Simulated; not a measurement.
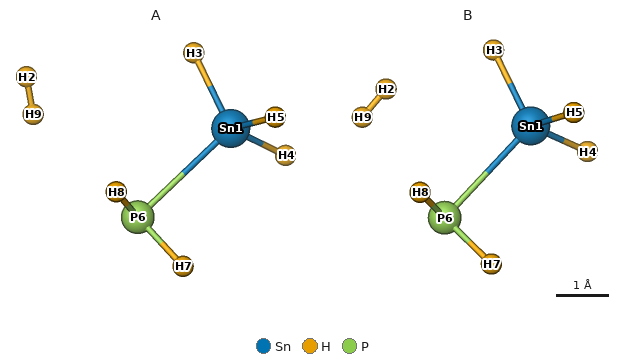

Two geometries of SnPH₇, drawn at one scale. One is the start of a relaxation, the other its converged end. A ball-and-stick model, seen from a free direction.

Computed with an electronic-structure code, RKS PBE0-D4/def2-SVP. Settings: no spin polarisation; force threshold 0.03 eV/Å; at most 50 steps.

Q: Which geometry has the lower energy?

A: Structure A is the relaxed one. The run was meant to prepare an end point of a later path (reaction) calculation, from a guessed geometry; whether the relaxed structure still is that end point isn't judged here. After 11 accepted moves (13 points after the start) the energy has fallen by 15.5 kJ/mol. The largest force component goes from 1.4 to 0.011 eV/Å. The line search rejected the trial steps at points 6, 11 of the run, counted from 0. The forces were under the threshold at step 5 (counted from 0), but the run went on from there. The largest move after the best rigid fit is that of H2, 0.97 Å. By element the largest moves are H 0.97 Å, Sn 0.25 Å, P 0.11 Å. Some distances before and after: Sn1–P6 2.475 → 2.523 Å, H2–H9 0.720 → 0.762 Å. Among the angles between lasting bonds that change: H3–Sn1–P6 111.6° → 108.4°. The run took 56 s on 1 thread of AMD EPYC 7R43 64-Core Processor (Zen 3), on a shared host, peak memory 0.17 GiB.

Limits of the set-up: the start holds two separate molecules, 2.2 Å apart at their closest, whose relative position is a soft coordinate.
